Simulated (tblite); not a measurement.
Geometry relaxation of C4H11NSi (part 1 of 4)

The run: geometry relaxation of C4H11NSi. Method and program: GFN2-xTB geometry optimisation, gas phase (tblite 0.8.0).

It belongs to a series of runs on one base structure; here: H on C replaced by NHCH3.

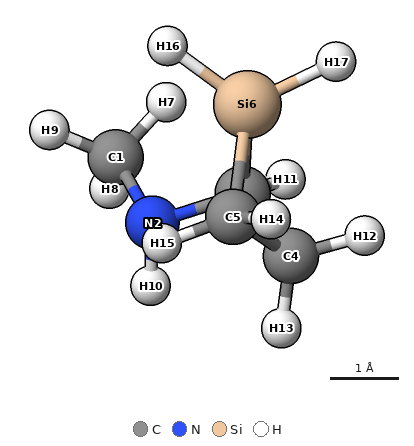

The input geometry (ball-and-stick view, seen at a tilt; atoms are numbered from 1 in the order of the input). Bond lengths as drawn: C–C 1.51 to 1.54 Å, C–H 1.09 to 1.13 Å, C–N 1.44 to 1.47 Å, C–Si 1.85 to 1.87 Å, H–N 1.03 Å and H–Si 1.45 to 1.46 Å.

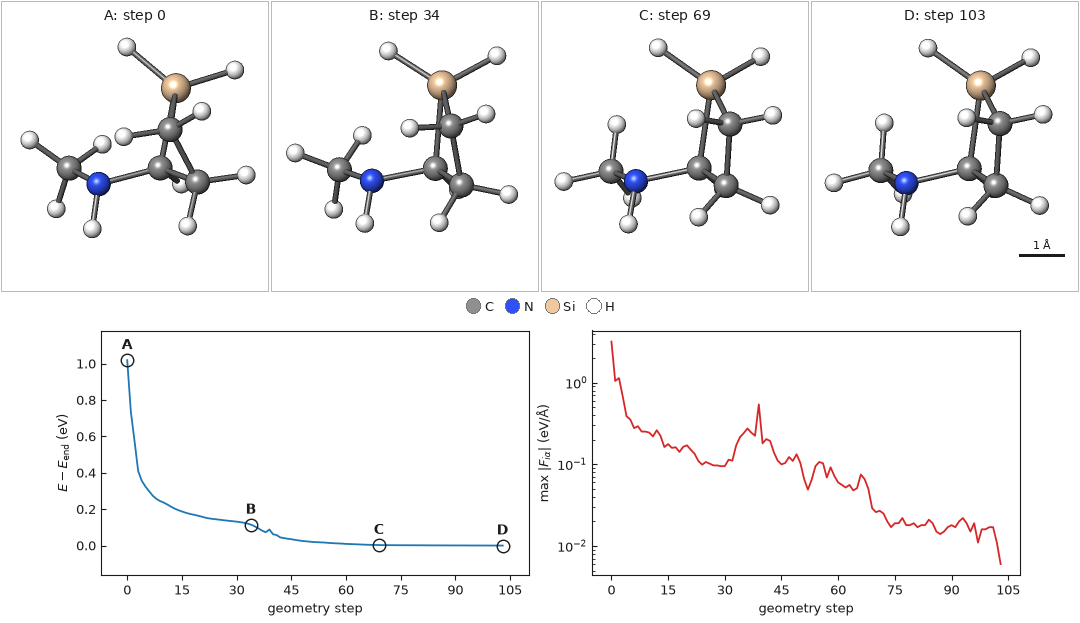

Frames of the relaxation (ball-and-stick view, seen at an oblique angle) above the curves, on which the letters mark them (steps are counted from 0).

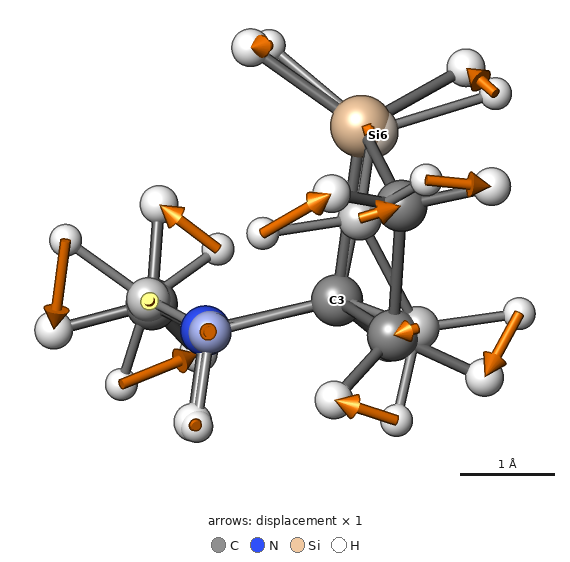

Start (faint) and end (solid) with the displacements as orange arrows, at true length (ball-and-stick view, seen at an oblique angle). The two geometries are laid on each other by the best rigid fit. The energy falls by 1.019 eV in 103 geometry steps. Largest force component: 3.2 eV/Å at the start, 0.006 eV/Å at the end. The atom that moves furthest after the best rigid fit is H9 (1.04 Å). Largest moves by element: H 1.04 Å, C 0.48 Å, N 0.19 Å, Si 0.13 Å. Distances before and after: C5–Si6 1.847 → 1.910 Å, C3–Si6 1.866 → 1.926 Å, C4–H12 1.129 → 1.090 Å, C4–C5 1.505 → 1.541 Å. Among the angles that change: C3–C4–C5 89.5° → 100.4°, Si6–C5–H14 110.1° → 118.0°, H14–C5–H15 114.9° → 107.4°. (Atoms are counted from 1 in the order of the input.)

The input that produced these results follows, with the program's output.

### Input
```
{"job": {"kind": "relax", "xc": "GFN2-xTB", "basis": "xTB"}, "charge": 0, "multiplicity": 1}
C      2.217900     0.358200     0.221200
N      0.956800     0.683200    -0.467100
C      0.094400    -0.459300    -0.348800
C     -1.276400    -0.279600    -1.027200
C     -1.706100     0.614300     0.105100
Si    -0.846800    -0.543700     1.259800
H      2.062200    -0.619600     0.710600
H      3.051500     0.230000    -0.510100
H      2.488300     1.122900     0.968700
H      1.194400     0.912000    -1.441900
H      0.558300    -1.400400    -0.628200
H     -1.829200    -1.264400    -1.037000
H     -1.194100     0.185600    -2.018300
H     -2.806200     0.542700     0.241800
H     -1.300900     1.659200     0.073200
H     -0.211700     0.113300     2.401200
H     -1.459200    -1.842300     1.487200
```

The first line tells a small driver script what to run in tblite; the rest is the geometry in Å.

Launched with:
```bash
OMP_NUM_THREADS=1 python <driver script> task.json out
```

### The program's output
```
step      E/eV     max force
  0    -510.05922    3.342
  1    -510.34337    1.352
  2    -510.50231    1.316
  3    -510.66843    0.770
  4    -510.72243    0.500
  5    -510.75433    0.461
  6    -510.77972    0.344
  7    -510.80432    0.344
  8    -510.82213    0.268
  9    -510.83352    0.281
 10    -510.84229    0.262
 11    -510.85285    0.289
 12    -510.86460    0.301
 13    -510.87536    0.296
 14    -510.88381    0.220
 15    -510.89111    0.221
 16    -510.89785    0.227
 17    -510.90353    0.198
 18    -510.90809    0.157
 19    -510.91243    0.177
 20    -510.91741    0.189
 21    -510.92299    0.179
 22    -510.92776    0.143
 23    -510.93091    0.125
 24    -510.93330    0.115
 25    -510.93570    0.130
 26    -510.93819    0.124
 27    -510.94059    0.122
 28    -510.94274    0.109
 29    -510.94484    0.113
 30    -510.94715    0.122
 31    -510.94984    0.155
 32    -510.95315    0.153
 33    -510.95761    0.198
 34    -510.96409    0.261
 35    -510.97321    0.262
 36    -510.98464    0.277
 37    -510.99659    0.255
 38    -511.00564    0.242
 39    -510.99038    0.591
 40    -511.01639    0.182
 41    -511.02116    0.228
 42    -511.03396    0.245
 43    -511.03752    0.166
 44    -511.04113    0.135
 45    -511.04352    0.113
 46    -511.04724    0.144
 47    -511.05051    0.171
 48    -511.05302    0.137
 49    -511.05520    0.153
 50    -511.05697    0.113
 51    -511.05924    0.071
 52    -511.06000    0.056
 53    -511.06105    0.076
 54    -511.06201    0.097
 55    -511.06356    0.108
 56    -511.06509    0.111
 57    -511.06615    0.092
 58    -511.06708    0.117
 59    -511.06797    0.092
 60    -511.06962    0.061
 61    -511.07018    0.057
 62    -511.07106    0.052
 63    -511.07175    0.058
 64    -511.07267    0.060
 65    -511.07351    0.051
 66    -511.07424    0.076
 67    -511.07487    0.067
 68    -511.07539    0.050
 69    -511.07581    0.038
 70    -511.07613    0.029
 71    -511.07629    0.029
 72    -511.07641    0.029
 73    -511.07655    0.026
 74    -511.07669    0.022
 75    -511.07680    0.021
 76    -511.07687    0.020
 77    -511.07693    0.025
 78    -511.07699    0.019
 79    -511.07705    0.021
 80    -511.07712    0.023
 81    -511.07722    0.020
 82    -511.07733    0.022
 83    -511.07745    0.021
 84    -511.07755    0.023
 85    -511.07763    0.020
 86    -511.07769    0.016
 87    -511.07775    0.018
 88    -511.07781    0.017
 89    -511.07786    0.018
 90    -511.07791    0.019
 91    -511.07796    0.019
 92    -511.07803    0.021
 93    -511.07811    0.022
 94    -511.07821    0.020
 95    -511.07829    0.017
 96    -511.07835    0.020
 97    -511.07838    0.013
 98    -511.07841    0.017
 99    -511.07845    0.016
100    -511.07850    0.019
101    -511.07855    0.020
102    -511.07859    0.013
103    -511.07860    0.008
```

### Trajectory as extended XYZ (Å, eV, eV/Å), 48 of the 104 frames kept, from step=0 to step=103
```
17
Properties=species:S:1:pos:R:3:forces:R:3 step=0 energy=-510.05922
C     2.2179    0.3582    0.2212    0.2140  -0.2500  -0.3800
N     0.9568    0.6832   -0.4671    0.9370  -0.0320   0.1150
C     0.0944   -0.4593   -0.3488    0.1710  -1.6250  -1.2960
C    -1.2764   -0.2796   -1.0272    1.1250   0.1190  -0.4290
C    -1.7061    0.6143    0.1051   -3.1870   0.9670   0.2830
Si   -0.8468   -0.5437    1.2598    0.9480   0.4920   2.0180
H     2.0622   -0.6196    0.7106    0.4290   0.5200   0.1260
H     3.0515    0.2300   -0.5101   -0.3720   0.1920   0.5800
H     2.4883    1.1229    0.9687   -0.1560  -0.2900  -0.3610
H     1.1944    0.9120   -1.4419   -0.4720  -0.1790   0.3410
H     0.5583   -1.4004   -0.6282    0.6870  -0.4000  -0.6350
H    -1.8292   -1.2644   -1.0370    0.4950   1.1770  -0.3030
H    -1.1941    0.1856   -2.0183   -0.3440  -0.2940   0.1040
H    -2.8062    0.5427    0.2418    0.2830   1.0390  -0.2490
H    -1.3009    1.6592    0.0732   -0.6430  -1.1380  -0.1260
H    -0.2117    0.1133    2.4012   -0.0490  -0.2330   0.1330
H    -1.4592   -1.8423    1.4872   -0.0660  -0.0630   0.0780
17
Properties=species:S:1:pos:R:3:forces:R:3 step=2 energy=-510.50231
C     2.2253    0.3516    0.2121    0.0300  -0.0340   0.0960
N     0.9786    0.6717   -0.4614   -0.2180  -0.5960   0.0120
C     0.0974   -0.4991   -0.3783    0.2820  -0.1700   0.2520
C    -1.2489   -0.2702   -1.0300   -0.1450   0.3870   0.1510
C    -1.7742    0.6259    0.1119    0.3800  -0.7290   0.0640
Si   -0.8224   -0.5233    1.3029   -0.0330   0.1990  -0.4230
H     2.0782   -0.6035    0.7166    0.3410   0.0570   0.2530
H     3.0437    0.2360   -0.4931    0.2840   0.0440  -0.0010
H     2.4832    1.1130    0.9558   -0.0420  -0.0290  -0.1500
H     1.1789    0.9072   -1.4333   -0.2480  -0.0300   0.0800
H     0.5862   -1.4216   -0.6549    0.4640  -0.4330  -0.6080
H    -1.8115   -1.2232   -1.0491    0.2250   0.5260  -0.2720
H    -1.2054    0.1778   -2.0192   -0.1360   0.0270  -0.1320
H    -2.8216    0.5795    0.2342   -1.1390   0.6440  -0.1450
H    -1.3260    1.6227    0.0691   -0.4920  -0.2930  -0.0530
H    -0.2081    0.1096    2.4158    0.3360   0.1640   0.7510
H    -1.4603   -1.8422    1.4910    0.1120   0.2680   0.1230
17
Properties=species:S:1:pos:R:3:forces:R:3 step=4 energy=-510.72243
C     2.2326    0.3446    0.2096    0.0660  -0.0380   0.0630
N     0.9819    0.6289   -0.4564   -0.1670  -0.2130  -0.0220
C     0.1147   -0.5392   -0.3859    0.0070   0.0210   0.2670
C    -1.2347   -0.2436   -1.0256   -0.2180  -0.1160  -0.0740
C    -1.8131    0.5944    0.1222    0.1920  -0.1850   0.0460
Si   -0.8044   -0.4990    1.3142   -0.0360  -0.1340  -0.2220
H     2.1111   -0.5917    0.7385    0.2520  -0.2380   0.2750
H     3.0575    0.2426   -0.4825    0.3680  -0.0270  -0.1810
H     2.4774    1.1081    0.9397    0.0200   0.3040   0.0810
H     1.1523    0.9016   -1.4221   -0.1340  -0.0240   0.0370
H     0.6307   -1.4599   -0.7105   -0.1630   0.0830  -0.2520
H    -1.7893   -1.1690   -1.0752   -0.2190  -0.3880  -0.2270
H    -1.2205    0.1773   -2.0276    0.0890   0.3490  -0.0210
H    -2.8900    0.6437    0.2178   -0.1010   0.0840  -0.2180
H    -1.3729    1.5825    0.0638   -0.2170   0.1970   0.0890
H    -0.1870    0.1146    2.4681    0.0890  -0.0250   0.2010
H    -1.4533   -1.8238    1.5021    0.1720   0.3500   0.1570
17
Properties=species:S:1:pos:R:3:forces:R:3 step=7 energy=-510.80432
C     2.2499    0.3358    0.2148    0.1280  -0.0310  -0.0020
N     0.9810    0.5955   -0.4494    0.2200   0.0580   0.1200
C     0.1118   -0.5607   -0.3781   -0.1640  -0.0730  -0.2930
C    -1.2478   -0.2518   -1.0327    0.0300  -0.0820  -0.0330
C    -1.8253    0.5764    0.1259   -0.1900   0.2220  -0.1290
Si   -0.7928   -0.4937    1.3133    0.0970   0.2260   0.2340
H     2.1565   -0.6033    0.7729    0.2070   0.1800  -0.0330
H     3.0920    0.2435   -0.4881   -0.1480   0.0090   0.1820
H     2.4751    1.1340    0.9340   -0.0190  -0.0540  -0.1860
H     1.1255    0.8945   -1.4121   -0.0320  -0.0640   0.0950
H     0.6249   -1.4652   -0.7583   -0.2450   0.0090  -0.0050
H    -1.8035   -1.1870   -1.1146   -0.0320   0.0030  -0.1800
H    -1.2154    0.2156   -2.0247    0.0660   0.0810   0.2450
H    -2.9144    0.6718    0.1860    0.2290  -0.2350  -0.0710
H    -1.4159    1.5843    0.0728   -0.0340  -0.0040   0.0290
H    -0.1738    0.1077    2.5002   -0.0600  -0.1310  -0.1890
H    -1.4349   -1.7853    1.5283   -0.0520  -0.1160   0.2170
17
Properties=species:S:1:pos:R:3:forces:R:3 step=9 energy=-510.83352
C     2.2637    0.3310    0.2183   -0.0700   0.0340  -0.0370
N     0.9889    0.5829   -0.4401   -0.0420  -0.0490   0.0150
C     0.1013   -0.5693   -0.3859    0.0150   0.0290  -0.0030
C    -1.2562   -0.2602   -1.0374    0.0700   0.1400   0.0490
C    -1.8316    0.5773    0.1194    0.0310  -0.0150  -0.0280
Si   -0.7865   -0.4814    1.3183   -0.1130   0.0250  -0.0690
H     2.1897   -0.6003    0.7874    0.1160   0.1210  -0.0180
H     3.1019    0.2435   -0.4826   -0.0630  -0.0030   0.0700
H     2.4740    1.1448    0.9215    0.0410  -0.0500  -0.1110
H     1.1132    0.8880   -1.4023    0.0800  -0.0050   0.0670
H     0.6032   -1.4659   -0.7790   -0.1280  -0.1530   0.0080
H    -1.8142   -1.1992   -1.1436    0.0740   0.2520  -0.1000
H    -1.2074    0.2402   -2.0086    0.0190  -0.0010   0.0740
H    -2.9127    0.6656    0.1674   -0.0600  -0.2320   0.0230
H    -1.4354    1.5902    0.0787    0.0390  -0.0130  -0.0800
H    -0.1704    0.0977    2.5037    0.0420  -0.0020  -0.0530
H    -1.4287   -1.7729    1.5548   -0.0490  -0.0780   0.1930
17
Properties=species:S:1:pos:R:3:forces:R:3 step=11 energy=-510.85285
C     2.2676    0.3303    0.2175   -0.0830   0.0390  -0.0040
N     0.9913    0.5715   -0.4331   -0.1620  -0.0810  -0.0520
C     0.0956   -0.5751   -0.3911    0.0790  -0.0360   0.2190
C    -1.2553   -0.2552   -1.0376    0.0360   0.1510   0.0050
C    -1.8361    0.5785    0.1139    0.0880  -0.1050   0.0870
Si   -0.7905   -0.4731    1.3186   -0.1440  -0.2200  -0.1200
H     2.2199   -0.5895    0.7959   -0.0120  -0.0650   0.0770
H     3.1036    0.2434   -0.4746    0.0850  -0.0140  -0.1560
H     2.4766    1.1490    0.9054    0.0650   0.1160   0.0480
H     1.1115    0.8837   -1.3911    0.0970   0.0480  -0.0270
H     0.5792   -1.4780   -0.7913   -0.0500  -0.1290   0.0350
H    -1.8153   -1.1871   -1.1701    0.0380   0.1860  -0.0260
H    -1.2005    0.2571   -1.9939    0.0470   0.1070  -0.1730
H    -2.9155    0.6435    0.1573   -0.1550  -0.1460   0.0510
H    -1.4455    1.5924    0.0761    0.0010   0.0240  -0.0890
H    -0.1650    0.0909    2.5011    0.0790   0.0680   0.0000
H    -1.4284   -1.7702    1.5871   -0.0070   0.0560   0.1250
17
Properties=species:S:1:pos:R:3:forces:R:3 step=13 energy=-510.87536
C     2.2699    0.3313    0.2163    0.1000  -0.0020   0.0580
N     0.9877    0.5512   -0.4261    0.0350  -0.0410  -0.0270
C     0.0913   -0.5889   -0.3875   -0.0190  -0.0890   0.0810
C    -1.2494   -0.2384   -1.0393    0.0160   0.0470  -0.1230
C    -1.8426    0.5761    0.1124   -0.0320  -0.0520   0.0850
Si   -0.8028   -0.4756    1.3171    0.0230  -0.2060   0.0690
H     2.2598   -0.5777    0.8128   -0.1500  -0.0850   0.0760
H     3.1093    0.2426   -0.4740    0.0240  -0.0080  -0.2230
H     2.4842    1.1629    0.8858    0.0250   0.1590   0.0870
H     1.1150    0.8804   -1.3774    0.0100   0.0140  -0.0520
H     0.5433   -1.5038   -0.8051    0.0340  -0.0180   0.1140
H    -1.8141   -1.1562   -1.2086   -0.0430   0.0240   0.0210
H    -1.1869    0.2884   -1.9859    0.1210   0.1730  -0.2070
H    -2.9275    0.6035    0.1471   -0.0190  -0.0170   0.0660
H    -1.4612    1.5948    0.0668   -0.1170  -0.0090   0.0100
H    -0.1532    0.0856    2.4948    0.0340   0.0680  -0.0870
H    -1.4298   -1.7642    1.6408   -0.0420   0.0430   0.0510
17
Properties=species:S:1:pos:R:3:forces:R:3 step=15 energy=-510.89111
C     2.2778    0.3323    0.2187    0.1240  -0.0150   0.0180
N     0.9885    0.5344   -0.4224    0.1770  -0.0160   0.0320
C     0.0868   -0.6020   -0.3815   -0.0400   0.0260  -0.1480
C    -1.2438   -0.2227   -1.0480    0.0060  -0.0220  -0.0930
C    -1.8480    0.5705    0.1156   -0.0590  -0.0210  -0.0440
Si   -0.8101   -0.4890    1.3194    0.1070   0.0310   0.0620
H     2.2772   -0.5730    0.8283   -0.1350   0.0470  -0.0010
H     3.1126    0.2415   -0.4868   -0.0970  -0.0080  -0.0500
H     2.4913    1.1809    0.8763   -0.0050  -0.0030  -0.0250
H     1.1185    0.8784   -1.3704   -0.0610  -0.0680   0.0250
H     0.5206   -1.5239   -0.8057    0.0820   0.0240   0.1290
H    -1.8155   -1.1313   -1.2344   -0.0550  -0.0220  -0.0290
H    -1.1689    0.3205   -1.9919    0.1320   0.0740   0.0160
H    -2.9367    0.5730    0.1454    0.0850   0.0450   0.0630
H    -1.4797    1.5954    0.0614   -0.1720  -0.0560   0.1270
H    -0.1425    0.0867    2.4835    0.0120   0.0540  -0.1170
H    -1.4350   -1.7596    1.6825   -0.1000  -0.0710   0.0340
```

The GFN2-xTB geometry optimisation behind this (17 atoms in its input) took 1.3 s of wall time on one thread of Intel Xeon at 2.5 GHz, with a peak memory of 0.18 GiB. The host was shared with other jobs.
